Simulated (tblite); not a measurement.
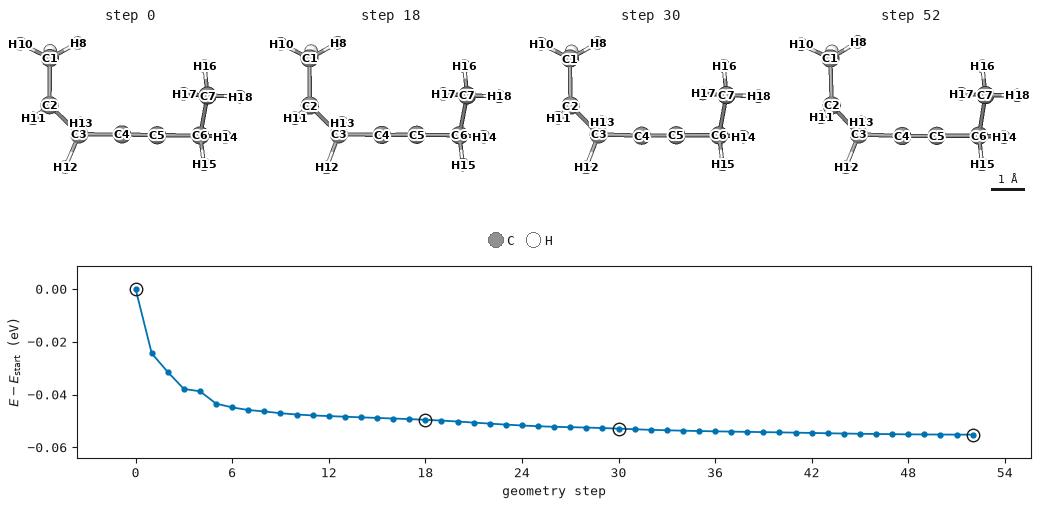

Frames of a relaxation of C$_{7}$H$_{11}$ (multiplicity 2), marked on the history of the run. Style: ball-and-stick. Shown at a tilt.

These are results of tblite, GFN2-xTB geometry optimisation, gas phase, not measurements. 

Q: Describe the path.

A: The energy falls by 0.055 eV in 52 geometry steps. The atom that moves furthest after the best rigid fit is an H atom (0.28 Å). By element the largest moves are H 0.28 Å, C 0.08 Å. Near-neighbour distances that change, for instance: C–H 1.105 → 1.090 Å, C–H 1.092 → 1.077 Å, C–C 1.465 → 1.452 Å, C–C 1.497 → 1.486 Å. Among the angles between lasting bonds that change: C–C–H 111.3° → 108.3°, H–C–H 106.3° → 109.0°, C–C–C 178.6° → 175.9°. From step 0 to 18: an H atom moves most (0.06 Å), energy −0.050 eV. From step 18 to 30: an H atom moves most (0.11 Å), energy −0.003 eV. From step 30 to 52: an H atom moves most (0.10 Å), energy −0.002 eV.

```tsv
step	E − E(0), eV
0	0.0000
1	-0.0244
2	-0.0315
3	-0.0379
4	-0.0387
5	-0.0434
6	-0.0448
7	-0.0458
8	-0.0464
9	-0.0471
10	-0.0475
12	-0.0481
14	-0.0486
17	-0.0493
19	-0.0498
21	-0.0506
23	-0.0514
25	-0.0520
28	-0.0525
30	-0.0529
32	-0.0534
34	-0.0537
37	-0.0540
39	-0.0542
41	-0.0544
43	-0.0546
45	-0.0548
48	-0.0550
50	-0.0551
52	-0.0552
```

Cost: the GFN2-xTB geometry optimisation behind this (18 atoms in its input) needed 0.28 s of wall time on one thread of Arm Neoverse V1, with a peak memory of 0.18 GiB. The host was shared with other jobs.
